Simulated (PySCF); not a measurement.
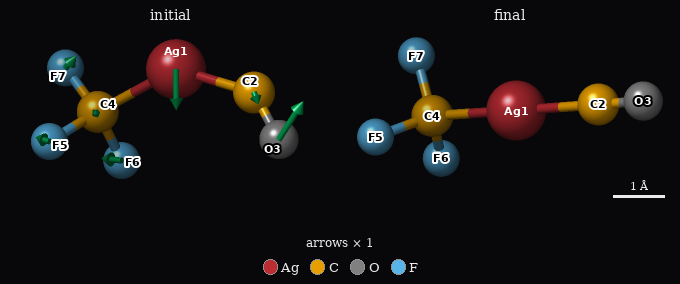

The structure of AgC$_{2}$OF$_{3}$ before (left) and after (right) a relaxation, at one scale. The green arrows give the displacements, at their true length.

The picture is a ball-and-stick view, seen from a free direction.

The start comes from GFN1-xTB.

The calculation used PySCF 2.14.0, density-fitted response routines, PBE0-D3(BJ)/def2-SVP geometry optimisation, gas phase. 

**Describe what moved and what it gained.**

Over 8 geometry steps the energy falls by 7.21 kcal/mol. The largest force component goes from 0.91 to 0.017 eV/Å. The atom that moves furthest after the best rigid fit is O3 (0.97 Å). Largest moves by element: O 0.97 Å, Ag 0.82 Å, F 0.51 Å, C 0.26 Å. Some distances before and after: Ag1–C2 1.993 → 2.057 Å, Ag1–C4 2.141 → 2.108 Å, C2–O3 1.130 → 1.124 Å. Among the angles between lasting bonds that change: Ag1–C2–O3 137.8° → 179.9°, C2–Ag1–C4 143.2° → 179.4°.

Run time: the PBE0-D3(BJ)/def2-SVP geometry optimisation behind this (7 atoms in its input) took 49 s on one thread (processor not recorded).
